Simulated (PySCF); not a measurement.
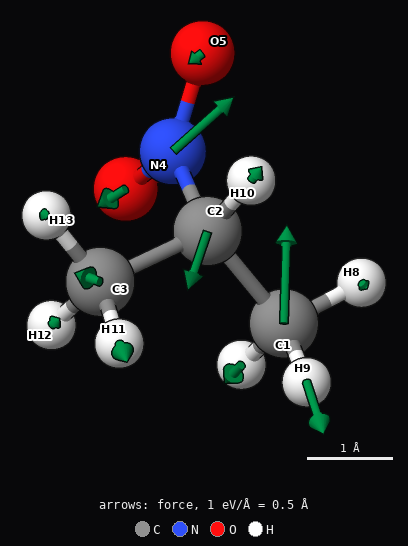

Starting geometry of C3H7NO2 with the computed forces as green arrows. The picture is a ball-and-stick view, seen at a tilt.

The start comes from GFN2-xTB. Its atoms were then displaced at random by about 0.01 Å.

These are results of PBE0-D3(BJ)/def2-SVP geometry optimisation, gas phase (PySCF 2.14.0, density-fitted response routines), not measurements. 

What follows when this structure is relaxed?

Answer. It isn't relaxed: the largest force vector, on a C atom, is 2.45 eV/Å. The final displacements have little in common with the starting forces (cosine between the two patterns 0.29). Over 6 geometry steps the energy falls by 3.24 kcal/mol. The atom that moves furthest after the best rigid fit is an O atom (0.13 Å). Largest moves by element: O 0.13 Å, H 0.08 Å, N 0.04 Å, C 0.03 Å. Some distances before and after: C–H 1.050 → 1.099 Å, C–N 1.484 → 1.512 Å, C–H 1.074 → 1.099 Å, C–C 1.530 → 1.515 Å. Among the angles between lasting bonds that change: C–C–H 108.0° → 111.4°, C–C–C 110.7° → 113.6°, N–C–H 106.3° → 103.6°. The run took 29 s on 1 thread of Arm Neoverse V2, with other jobs on the host.
